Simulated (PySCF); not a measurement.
# Run report: CH6BO2 (charge −1), geometry relaxation

CH6BO2, charge −1, computed with PBE0-D3(BJ)/ma-def2-SVP geometry optimisation, gas phase (PySCF 2.14.0).

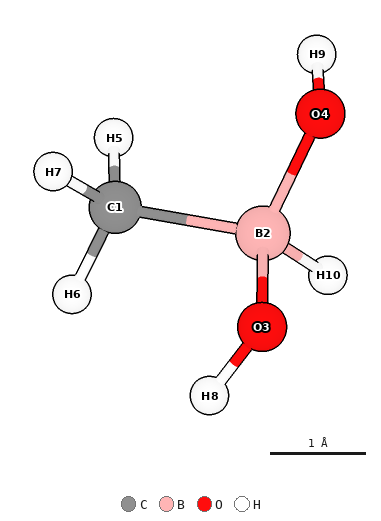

Figure 1. The input geometry (ball-and-stick view, seen at a tilt; atoms are numbered from 1 in the order of the input). Bond lengths as drawn: B–C 1.68 Å, B–H 1.26 Å, B–O 1.49 Å, C–H 1.09 Å and H–O 0.96 Å.

Key numbers:

| quantity | value |
| --- | --- |
| outcome | converged |
| total energy | −216.730535 hartree |
| point group | C1 |
| hardware | 1 CPU thread, shared host |
| wall time | 46 s |
| peak memory | 0.4 GiB |

Input file:
```
{"job": {"xc": "PBE0", "basis": "ma-def2-SVP", "d3": "d3bj", "grid": 1, "kind": "geom"}, "charge": -1, "multiplicity": 1}
C     -0.964011    -0.021350     0.007416
B      0.671252     0.103459    -0.334162
O      1.368475    -1.179790    -0.046019
O      1.307892     1.158627     0.502152
H     -1.493083     0.917380    -0.185217
H     -1.446949    -0.789030    -0.606069
H     -1.139399    -0.282663     1.053153
H      0.831318    -1.865007    -0.440837
H      0.820048     1.961485     0.325036
H      0.785888     0.395719    -1.558760
```

The first line tells a small driver script what to run in PySCF; the rest is the geometry in Å.

Command:
```bash
OMP_NUM_THREADS=1 python <driver script> task.json out
```

The program's output:
```
step   0  E = -216.72274103  max force = 0.014262
step   1  E = -216.72382944  max force = 0.004714
step   2  E = -216.72404030  max force = 0.002765
step   3  E = -216.72440330  max force = 0.004161
step   4  E = -216.72486902  max force = 0.004108
step   5  E = -216.72432636  max force = 0.009665
step   6  E = -216.72599786  max force = 0.005216
step   7  E = -216.72762005  max force = 0.007010
step   8  E = -216.72109675  max force = 0.010305
step   9  E = -216.72751432  max force = 0.007941
step  10  E = -216.72946372  max force = 0.003703
step  11  E = -216.73011675  max force = 0.006435
step  12  E = -216.72984819  max force = 0.004779
step  13  E = -216.73036829  max force = 0.001668
step  14  E = -216.73051496  max force = 0.001041
step  15  E = -216.73053250  max force = 0.000467
step  16  E = -216.73053498  max force = 0.000308
optimisation converged
```

Trajectory as extended XYZ (Å, eV, eV/Å), 17 frames, from step=0 to step=16:
```
10
Properties=species:S:1:pos:R:3:forces:R:3 step=0 energy=-5897.32617
C    -0.9640   -0.0214    0.0074    0.7334   0.0446  -0.2145
B     0.6713    0.1035   -0.3342   -0.1875  -0.1081   0.4566
O     1.3685   -1.1798   -0.0460   -0.0144   0.3471   0.1016
O     1.3079    1.1586    0.5021    0.0072  -0.3497  -0.0467
H    -1.4931    0.9174   -0.1852   -0.2305   0.3940  -0.1361
H    -1.4469   -0.7890   -0.6061   -0.2333  -0.3044  -0.3036
H    -1.1394   -0.2827    1.0532   -0.0032  -0.1335   0.5508
H     0.8313   -1.8650   -0.4408   -0.0302  -0.1405  -0.0592
H     0.8200    1.9615    0.3250   -0.0213   0.1566  -0.0203
H     0.7859    0.3957   -1.5588   -0.0201   0.0938  -0.3287
10
Properties=species:S:1:pos:R:3:forces:R:3 step=1 energy=-5897.35578
C    -0.9522   -0.2147   -0.0285   -0.1144   0.0395   0.0333
B     0.6262    0.1998   -0.2970    0.0116   0.0208  -0.2076
O     1.5446   -0.9312   -0.0754   -0.0392  -0.2424  -0.0117
O     1.0669    1.2572    0.6328   -0.0321   0.2107   0.0281
H    -1.6162    0.6579   -0.2027    0.0192  -0.0543   0.0092
H    -1.3291   -1.0238   -0.6891    0.0585   0.0102  -0.0153
H    -1.1076   -0.5383    1.0217    0.0327  -0.0027  -0.0188
H     1.1367   -1.7120   -0.4559    0.0443   0.0435   0.0196
H     0.6745    2.0822    0.3402    0.0444  -0.0490  -0.0036
H     0.7056    0.6157   -1.5290   -0.0249   0.0236   0.1667
10
Properties=species:S:1:pos:R:3:forces:R:3 step=2 energy=-5897.36152
C    -0.9767   -0.0936    0.0080   -0.1422  -0.0412   0.0219
B     0.6300    0.1401   -0.2987    0.0136   0.0466  -0.0572
O     1.3979   -1.0963   -0.0427    0.0314  -0.0290  -0.0412
O     1.2180    1.1778    0.5790   -0.0442   0.0573   0.0046
H    -1.5798    0.8211   -0.1740    0.0571  -0.0465   0.0152
H    -1.4169   -0.8865   -0.6369    0.0331   0.0528   0.0599
H    -1.1344   -0.3929    1.0669    0.0138   0.0169  -0.0832
H     0.9528   -1.8148   -0.4954   -0.0021   0.0194   0.0158
H     0.9272    2.0283    0.2453    0.0320  -0.0482   0.0020
H     0.7317    0.5108   -1.5359    0.0075  -0.0282   0.0622
10
Properties=species:S:1:pos:R:3:forces:R:3 step=3 energy=-5897.37140
C    -0.9628   -0.2906   -0.0565   -0.0137   0.0261   0.0212
B     0.5803    0.2602   -0.2766    0.0077  -0.0683   0.2140
O     1.5487   -0.8629   -0.1807    0.0217   0.0860   0.0121
O     0.9562    1.2524    0.7730   -0.0973  -0.0578  -0.1642
H    -1.7010    0.5214   -0.2142    0.0242  -0.0428   0.0460
H    -1.2405   -1.1079   -0.7579    0.0265   0.0382   0.0601
H    -1.0902   -0.6643    0.9816   -0.0226  -0.0107  -0.0791
H     1.1137   -1.6542   -0.4980   -0.0384  -0.0549  -0.0312
H     0.9117    2.1152    0.3617    0.0309   0.0082   0.0023
H     0.6328    0.8254   -1.4203    0.0610   0.0760  -0.0813
10
Properties=species:S:1:pos:R:3:forces:R:3 step=4 energy=-5897.38407
C    -0.9226   -0.4802   -0.1027    0.1244   0.2079   0.0686
B     0.4913    0.3577   -0.2765   -0.0633  -0.0241   0.1631
O     1.6480   -0.5762   -0.1564    0.0458   0.0385  -0.0878
O     0.6210    1.4093    0.7745   -0.2112  -0.1626  -0.0319
H    -1.7853    0.1960   -0.2414   -0.0616  -0.0144   0.0258
H    -1.0433   -1.3115   -0.8283    0.0561   0.0335   0.0419
H    -0.9857   -0.8973    0.9219   -0.0558  -0.0559   0.0077
H     1.3227   -1.4625   -0.3142    0.0136  -0.0639  -0.0288
H     0.9201    2.2028    0.3357    0.0556   0.0618  -0.0257
H     0.4811    0.9492   -1.4042    0.0965  -0.0209  -0.1329
10
Properties=species:S:1:pos:R:3:forces:R:3 step=5 energy=-5897.36931
C    -0.7095   -0.7912   -0.1552    0.1825   0.4392  -0.1043
B     0.2908    0.4908   -0.4155   -0.1155  -0.1299  -0.3844
O     1.7071    0.0663   -0.1269   -0.1509   0.3447  -0.0072
O    -0.1507    1.6346    0.4211   -0.2980  -0.3994   0.4619
H    -1.7448   -0.4641   -0.2950   -0.3888  -0.0296  -0.0511
H    -0.5249   -1.6550   -0.8143    0.0384  -0.0608  -0.1520
H    -0.6119   -1.1263    0.8886   -0.0115  -0.1169   0.2937
H     1.6722   -0.8532    0.1426    0.0315   0.0693   0.0625
H     0.6237    2.1298    0.6604    0.4970   0.2639   0.0765
H     0.1902    0.9346   -1.6064    0.2154  -0.3805  -0.1957
10
Properties=species:S:1:pos:R:3:forces:R:3 step=6 energy=-5897.41479
C    -0.8497   -0.6464   -0.0914    0.1806   0.2483  -0.0018
B     0.3741    0.4201   -0.3592   -0.0920   0.1300  -0.2327
O     1.6942   -0.2181   -0.0709    0.0765  -0.1816  -0.1006
O     0.1994    1.6097    0.5013   -0.2429  -0.0161   0.2682
H    -1.8277   -0.1527   -0.1890   -0.1736   0.0543  -0.0532
H    -0.8344   -1.5009   -0.7901    0.0184  -0.0519  -0.0936
H    -0.7946   -1.0512    0.9343   -0.0009  -0.0581   0.1898
H     1.5376   -1.1557    0.0632    0.0789   0.0862   0.0184
H     0.8949    2.2294    0.2834    0.0943   0.0095  -0.0326
H     0.3507    0.8377   -1.5774    0.0607  -0.2206   0.0379
10
Properties=species:S:1:pos:R:3:forces:R:3 step=7 energy=-5897.45893
C    -0.8298   -0.6845   -0.1922   -0.0540   0.0559  -0.0365
B     0.3197    0.4570   -0.4499    0.0087   0.0465   0.1867
O     1.6830   -0.1214   -0.2106    0.1103   0.1817  -0.3605
O     0.1084    1.6032    0.4905   -0.2005  -0.1242   0.1917
H    -1.8421   -0.2653   -0.3358   -0.0485  -0.0164   0.0315
H    -0.7344   -1.5569   -0.8741    0.0337   0.1379   0.0848
H    -0.7751   -1.0506    0.8556   -0.0385  -0.0405  -0.0277
H     1.6034   -0.8786    0.3696   -0.0911  -0.0297   0.1277
H     0.9783    1.9625    0.6758    0.0618  -0.0397  -0.0936
H     0.2358    0.9075   -1.6299    0.2180  -0.1715  -0.1043
10
Properties=species:S:1:pos:R:3:forces:R:3 step=8 energy=-5897.28142
C    -0.9563   -0.5671   -0.2295   -0.3111  -0.3464   0.0607
B     0.3451    0.3688   -0.5376    0.0013  -0.0454   0.5299
O     1.6258   -0.3914   -0.2963   -0.0311   0.2921  -0.4896
O     0.2974    1.5693    0.3906    0.3329  -0.3695  -0.0999
H    -1.9151   -0.0456   -0.4438    0.1620  -0.0049   0.0525
H    -0.9495   -1.4939   -0.8528    0.0215   0.2027   0.2464
H    -0.9837   -0.8600    0.8517    0.0014  -0.0106  -0.3349
H     1.8389   -0.3857    0.6348   -0.1287  -0.1866   0.3638
H     1.1039    1.4627    0.9056   -0.1121   0.3527  -0.0416
H     0.3409    0.7216   -1.7279    0.0638   0.1158  -0.2873
10
Properties=species:S:1:pos:R:3:forces:R:3 step=9 energy=-5897.45605
C    -0.9283   -0.5840   -0.1905   -0.1966  -0.1693   0.0000
B     0.3410    0.3993   -0.5041    0.0001  -0.0735   0.3395
O     1.6444   -0.3243   -0.2938    0.0010   0.3638  -0.4083
O     0.2767    1.5826    0.4283    0.1143  -0.2772   0.0585
H    -1.9010   -0.0702   -0.3380    0.0980  -0.0099   0.0505
H    -0.9310   -1.4774   -0.8561    0.0375   0.1589   0.1806
H    -0.9039   -0.9326    0.8701   -0.0264   0.0015  -0.1990
H     1.6572   -0.7058    0.5829   -0.1728  -0.1484   0.2599
H     1.1917    1.7083    0.6945   -0.0137   0.1652  -0.1093
H     0.3001    0.7810   -1.6961    0.1585  -0.0111  -0.1724
10
Properties=species:S:1:pos:R:3:forces:R:3 step=10 energy=-5897.50910
C    -0.9479   -0.5552   -0.1598   -0.0626  -0.0253   0.0031
B     0.3575    0.3864   -0.4706   -0.0722  -0.0965   0.0059
O     1.6451   -0.3660   -0.2969   -0.0867   0.1120  -0.0693
O     0.3266    1.5550    0.4670    0.0885  -0.1904   0.0031
H    -1.8991    0.0017   -0.2789    0.0815  -0.0069   0.0262
H    -0.9897   -1.4242   -0.8457    0.0149   0.0208   0.0489
H    -0.9304   -0.9419    0.8838   -0.0008   0.0122  -0.0708
H     1.5951   -0.8399    0.5368   -0.0355  -0.0283   0.1057
H     1.2501    1.8078    0.5421    0.0137   0.1326  -0.0380
H     0.3387    0.7549   -1.6791    0.0592   0.0700  -0.0147
10
Properties=species:S:1:pos:R:3:forces:R:3 step=11 energy=-5897.52687
C    -1.0016   -0.4601   -0.1570   -0.2370  -0.1301   0.0389
B     0.3963    0.3333   -0.4356    0.0685  -0.1817   0.2648
O     1.5927   -0.5675   -0.3365   -0.0338   0.0082  -0.0694
O     0.4998    1.4225    0.5931    0.0891  -0.0403  -0.3309
H    -1.8837    0.2060   -0.2643    0.1131  -0.0543   0.0380
H    -1.1389   -1.2996   -0.8687    0.0297   0.0492   0.0838
H    -1.0379   -0.8806    0.8754    0.0116   0.0502  -0.1444
H     1.5633   -0.9933    0.5253   -0.0322   0.0453   0.0539
H     1.3314    1.8578    0.3850   -0.0255   0.0477   0.1227
H     0.4245    0.7644   -1.6162    0.0165   0.2057  -0.0573
10
Properties=species:S:1:pos:R:3:forces:R:3 step=12 energy=-5897.51956
C    -0.8288   -0.7131   -0.2856   -0.0402   0.0931   0.0187
B     0.3496    0.4099   -0.3998    0.2048   0.2182  -0.1472
O     1.7128   -0.1780   -0.2616    0.0850  -0.2458   0.1164
O     0.1031    1.3859    0.6987   -0.1530   0.1991   0.2402
H    -1.8098   -0.2325   -0.4283   -0.1812  -0.0220  -0.0303
H    -0.7356   -1.5335   -1.0150    0.0495  -0.0354  -0.1353
H    -0.8414   -1.1665    0.7240    0.0193  -0.0389   0.1049
H     1.6975   -0.6966    0.5538    0.0429   0.1444  -0.1565
H     0.7505    2.0940    0.6455    0.0051  -0.1694  -0.1074
H     0.3468    1.0064   -1.5280   -0.0321  -0.1432   0.0965
10
Properties=species:S:1:pos:R:3:forces:R:3 step=13 energy=-5897.53371
C    -0.8519   -0.6953   -0.2807   -0.0163   0.0858   0.0296
B     0.3528    0.4110   -0.3957   -0.0042   0.0034  -0.0044
O     1.7060   -0.2134   -0.2678   -0.0293   0.0019  -0.0111
O     0.1309    1.4053    0.7018   -0.0411  -0.0505   0.0196
H    -1.8380   -0.2147   -0.4226   -0.0272  -0.0330   0.0011
H    -0.7602   -1.5088   -1.0240    0.0348   0.0273  -0.0118
H    -0.8635   -1.1575    0.7288    0.0018  -0.0253  -0.0071
H     1.7010   -0.6985    0.5633    0.0180   0.0159   0.0206
H     0.8233    2.0644    0.6243    0.0487  -0.0043  -0.0239
H     0.3447    0.9841   -1.5240    0.0147  -0.0212  -0.0127
10
Properties=species:S:1:pos:R:3:forces:R:3 step=14 energy=-5897.53770
C    -0.8947   -0.6528   -0.2327   -0.0114  -0.0535  -0.0256
B     0.3546    0.3874   -0.4169    0.0117   0.0118  -0.0093
O     1.6819   -0.2879   -0.2625   -0.0209   0.0022   0.0013
O     0.1950    1.4530    0.6183    0.0526   0.0188   0.0070
H    -1.8753   -0.1547   -0.3538    0.0181   0.0124  -0.0082
H    -0.8380   -1.4718   -0.9733   -0.0200  -0.0200   0.0008
H    -0.8915   -1.1144    0.7776    0.0146   0.0080  -0.0058
H     1.6851   -0.6953    0.6093   -0.0153   0.0070   0.0232
H     0.9553    2.0316    0.5215   -0.0046   0.0055   0.0032
H     0.3715    0.8796   -1.5841   -0.0249   0.0079   0.0134
10
Properties=species:S:1:pos:R:3:forces:R:3 step=15 energy=-5897.53818
C    -0.8842   -0.6666   -0.2503   -0.0235  -0.0210  -0.0065
B     0.3504    0.3961   -0.4107    0.0136  -0.0102   0.0240
O     1.6848   -0.2665   -0.2672   -0.0009   0.0046   0.0067
O     0.1794    1.4376    0.6495    0.0238  -0.0040  -0.0122
H    -1.8690   -0.1787   -0.3810    0.0114  -0.0031   0.0042
H    -0.8105   -1.4822   -0.9940   -0.0043   0.0061   0.0080
H    -0.8851   -1.1317    0.7587    0.0042   0.0066  -0.0175
H     1.6938   -0.6785    0.6028   -0.0130   0.0107   0.0028
H     0.9273    2.0332    0.5607   -0.0041  -0.0032  -0.0033
H     0.3571    0.9138   -1.5651   -0.0071   0.0137  -0.0063
10
Properties=species:S:1:pos:R:3:forces:R:3 step=16 energy=-5897.53825
C    -0.8784   -0.6752   -0.2557   -0.0123  -0.0125  -0.0048
B     0.3498    0.3967   -0.4094    0.0060  -0.0083   0.0141
O     1.6886   -0.2556   -0.2611   -0.0088   0.0072   0.0024
O     0.1672    1.4343    0.6527    0.0159  -0.0006  -0.0087
H    -1.8655   -0.1924   -0.3869    0.0080  -0.0035   0.0044
H    -0.7986   -1.4883   -1.0012   -0.0012   0.0050   0.0051
H    -0.8780   -1.1427    0.7518    0.0006   0.0030  -0.0122
H     1.6974   -0.6585    0.6130   -0.0043   0.0024   0.0061
H     0.9060    2.0409    0.5629   -0.0008  -0.0034  -0.0029
H     0.3556    0.9174   -1.5627   -0.0031   0.0106  -0.0034
```

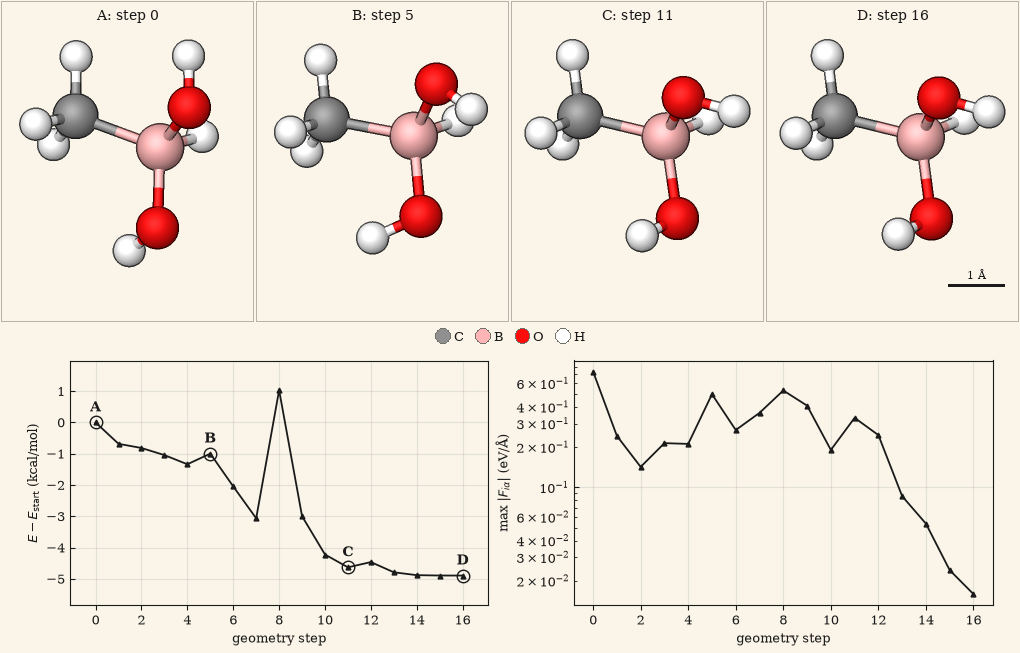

Figure 2. Frames of the relaxation (ball-and-stick view, seen at a tilt) above the curves, on which the letters mark them (steps are counted from 0).

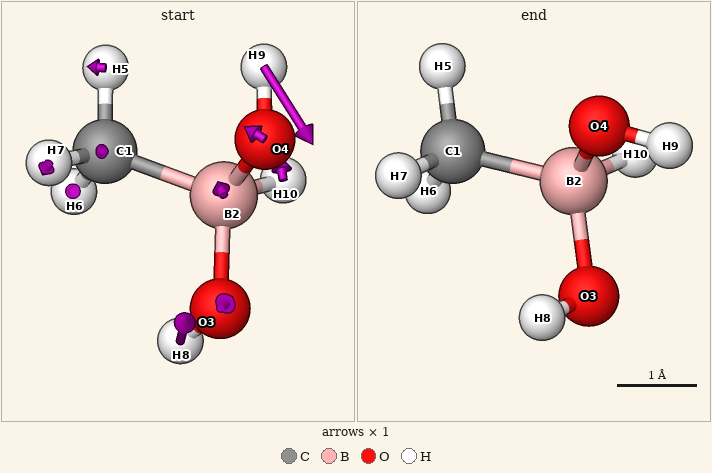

Figure 3. Before (left) and after (right) the relaxation, at one scale (ball-and-stick view, seen at a tilt). The pink arrows give the displacements, at true length. Over 16 geometry steps the energy falls by 4.89 kcal/mol. The largest force component goes from 0.73 to 0.016 eV/Å. The largest move after the best rigid fit is that of H9, 1.24 Å. By element the largest moves are H 1.24 Å, O 0.42 Å, B 0.28 Å, C 0.19 Å. Among the contacts that change: C1–B2 1.675 → 1.637 Å, C1–H5 1.095 → 1.107 Å, B2–O3 1.489 → 1.497 Å, O3–H8 0.956 → 0.963 Å. Among the angles that change: O3–B2–H10 110.1° → 105.4°, C1–B2–O4 110.8° → 107.2°, C1–B2–H10 107.7° → 111.0°. (Atoms are counted from 1 in the order of the input.)

Hardware used: one thread of Arm Neoverse V1. The machine was shared with other jobs.
